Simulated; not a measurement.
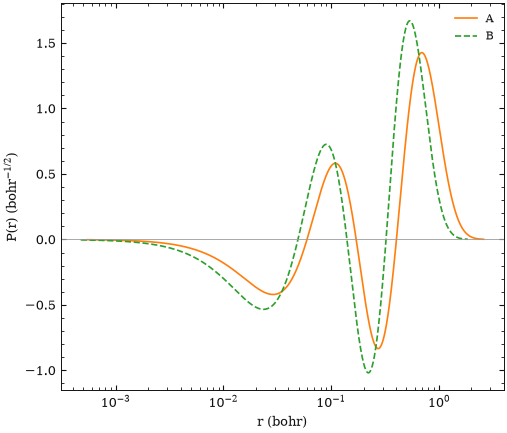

Two nuclei with the same 76 electrons, [Xe] 4f14 5d8 (high spin), were computed: Sg³⁰⁺; U¹⁶⁺. Computed with the in-house radial solver: scalar-relativistic Kohn-Sham, PBE, spin-polarised, spherical densities, point nucleus.

The plot shows P(r) = r R(r) of the 5p down orbital in both runs (large components where relativistic).

Which curve belongs to which run?

Answer. A is U¹⁶⁺ (⟨r⟩ = 0.728 bohr, eigenvalue −481.3 eV); B is Sg³⁰⁺ (⟨r⟩ = 0.546 bohr, eigenvalue −1150 eV). The larger nuclear charge pulls the orbital in.

Of two timed runs behind this, the shorter took 0.29 s of wall time and the longer 0.3 s, on one thread of Arm Neoverse V2. The hosts were shared, so the times are rough.
